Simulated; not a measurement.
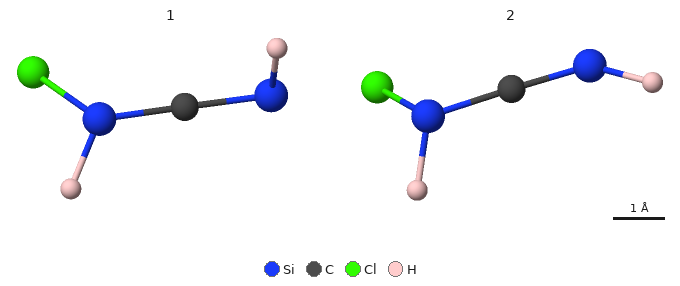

Two geometries of CH2ClSi2 (charge −1), drawn at one scale. One is the start of a relaxation, the other its converged end. A ball-and-stick model, seen at a tilt.

Theory: RKS PBE-D4/def2-SVPD. (force threshold 0.03 eV/Å; at most 250 steps)

Q: Which geometry has the lower energy?

A: Structure 1 is the relaxed one. After 12 geometry steps the energy has fallen by 1.803 eV. Largest force component: 1.8 eV/Å at the start, 0.028 eV/Å at the end. An H atom moves most after the best rigid fit: 1.04 Å. Largest moves by element: H 1.04 Å, Si 0.81 Å, C 0.51 Å, Cl 0.41 Å. Among the contacts that change: H–Si 1.420 → 1.562 Å, C–Si 1.647 → 1.748 Å, Cl–Si 2.140 → 2.199 Å, C–Si 1.758 → 1.725 Å. Bond angles that change, for instance: C–Si–H 145.3° → 101.5°, C–Si–Cl 115.1° → 120.4°, C–Si–H 116.5° → 120.4°.

Cost: a run of the calculation behind this (6 atoms in its input) needed 30 s (wall time) on 2 threads of Arm Neoverse V2. The host was shared, so the time is rough. The program was a development build.
